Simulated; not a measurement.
The calculation's input:

```
crystal:
  periodic: [false, false, false]
  atoms:
    - {symbol: Al, position_ang: [1.292710, -0.632789, -0.278454]}
    - {symbol: C, position_ang: [2.292134, -1.489759, 1.249610]}
    - {symbol: C, position_ang: [3.570705, -0.709160, 1.508338]}
    - {symbol: C, position_ang: [2.490529, -2.969989, 0.975694]}
    - {symbol: C, position_ang: [2.112836, -0.837963, -2.102179]}
    - {symbol: C, position_ang: [1.698910, -2.196273, -2.655577]}
    - {symbol: C, position_ang: [1.756580, 0.336817, -3.003138]}
    - {symbol: Cl, position_ang: [0.736547, 1.510527, 0.285212]}
    - {symbol: Al, position_ang: [-1.530170, 0.896509, 0.442132]}
    - {symbol: C, position_ang: [-2.573159, 1.825917, -0.957861]}
    - {symbol: C, position_ang: [-1.954767, 1.739199, -2.350913]}
    - {symbol: C, position_ang: [-2.813324, 3.264485, -0.491368]}
    - {symbol: C, position_ang: [-2.041270, 0.795675, 2.352478]}
    - {symbol: C, position_ang: [-3.477715, 0.275364, 2.442566]}
    - {symbol: C, position_ang: [-1.054324, -0.004856, 3.199572]}
    - {symbol: Cl, position_ang: [-0.906189, -1.255522, -0.274942]}
    - {symbol: H, position_ang: [1.554302, -1.329796, 2.062861]}
    - {symbol: H, position_ang: [4.288511, -0.793018, 0.674254]}
    - {symbol: H, position_ang: [3.392212, 0.358951, 1.711194]}
    - {symbol: H, position_ang: [4.081760, -1.122073, 2.399990]}
    - {symbol: H, position_ang: [2.930219, -3.456633, 1.868172]}
    - {symbol: H, position_ang: [1.549829, -3.502581, 0.759147]}
    - {symbol: H, position_ang: [3.196192, -3.147825, 0.146662]}
    - {symbol: H, position_ang: [3.193663, -0.831990, -1.855806]}
    - {symbol: H, position_ang: [1.944087, -3.036233, -1.985600]}
    - {symbol: H, position_ang: [0.622181, -2.239654, -2.887516]}
    - {symbol: H, position_ang: [2.237783, -2.386359, -3.603759]}
    - {symbol: H, position_ang: [2.263584, 0.211107, -3.979380]}
    - {symbol: H, position_ang: [2.077774, 1.307855, -2.596647]}
    - {symbol: H, position_ang: [0.676016, 0.387008, -3.214154]}
    - {symbol: H, position_ang: [-3.535275, 1.270969, -0.943439]}
    - {symbol: H, position_ang: [-1.820289, 0.699293, -2.689611]}
    - {symbol: H, position_ang: [-2.609849, 2.236576, -3.089946]}
    - {symbol: H, position_ang: [-0.978297, 2.250179, -2.399319]}
    - {symbol: H, position_ang: [-3.300228, 3.320440, 0.496500]}
    - {symbol: H, position_ang: [-3.475934, 3.791781, -1.202580]}
    - {symbol: H, position_ang: [-1.877010, 3.847467, -0.444220]}
    - {symbol: H, position_ang: [-2.016421, 1.861733, 2.662829]}
    - {symbol: H, position_ang: [-3.826847, 0.291204, 3.491758]}
    - {symbol: H, position_ang: [-3.562981, -0.770435, 2.099333]}
    - {symbol: H, position_ang: [-4.190966, 0.883817, 1.862183]}
    - {symbol: H, position_ang: [-1.021740, -1.066098, 2.898662]}
    - {symbol: H, position_ang: [-0.031526, 0.403690, 3.155399]}
    - {symbol: H, position_ang: [-1.360791, 0.012457, 4.261874]}
basis:
  gaussian: {orbitals: def2-TZVP, fitting: {mean_field: def2-universal-jkfit}, initial_orbitals: start.molden}
total_charge: 1
magnetization: {spin_polarized: true, initial_magnetization: 1}
hamiltonian: {xc: pbe0, dispersion: d4}
scf: {omitted_lower_state_checks: [starts]}
output: {orbitals: {seedname: orbitals}}
```

Command:

```sh
dft run in.yaml --threads 2 --pin off --events-out ev --progress --plain --max-ram 32768MiB --backend cuda --devices 0, --max-vram 18GiB
```

Geometry: r2SCAN-D4/def2-SVP.

All numbers below come from UKS PBE0-D4/def2-TZVP.

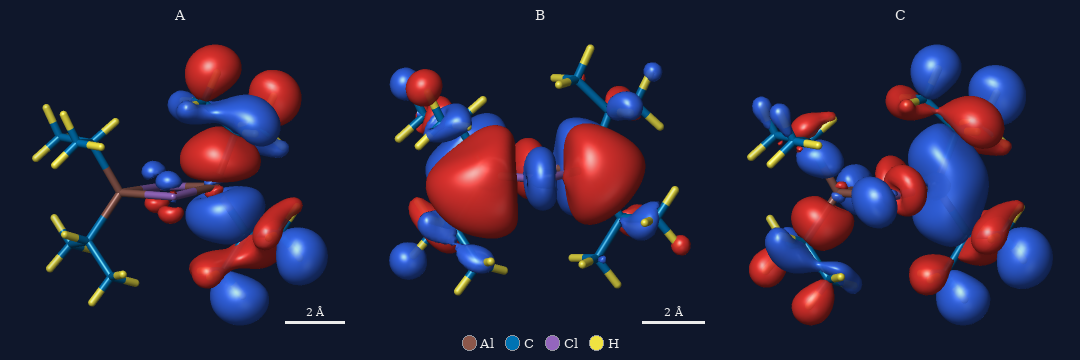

C12H28Al2Cl2 ((iPr2Al-mu-Cl)2) (charge +1, doublet). Three frontier orbitals at ±0.05 Å⁻³ᐟ² (red and blue are the two phases), in no order.

Order the three orbitals by energy and name them. All are α orbitals.

Answer. C is the HOMO−1 (α) (−11.09 eV). No atom holds more than about 20 % of it (Hirshfeld); by element the shares are C 50 %, H 25 %, Al 20 % and Cl 10 %. A is the HOMO (α) (−10.01 eV). By Hirshfeld shares it lies mainly on C10 (about 20 %), C13 (about 20 %) and Al9 (about 15 %). B is the LUMO (α) (−3.56 eV). It lies mainly on Al1 (about 25 %), Al9 (about 15 %), Cl8 (about 10 %) and Cl16 (about 10 %).

What is the gap between the highest occupied and lowest empty α orbitals?

Answer. 6.45 eV between the orbital energies.

Timing: the PBE0-D4/def2-TZVP single point behind this (44 atoms in its input) took 11 s of wall time on one NVIDIA H100 GPU, with 2 threads of AMD EPYC 7R13. The host and GPU were shared, so the time is rough. The program was a development build.
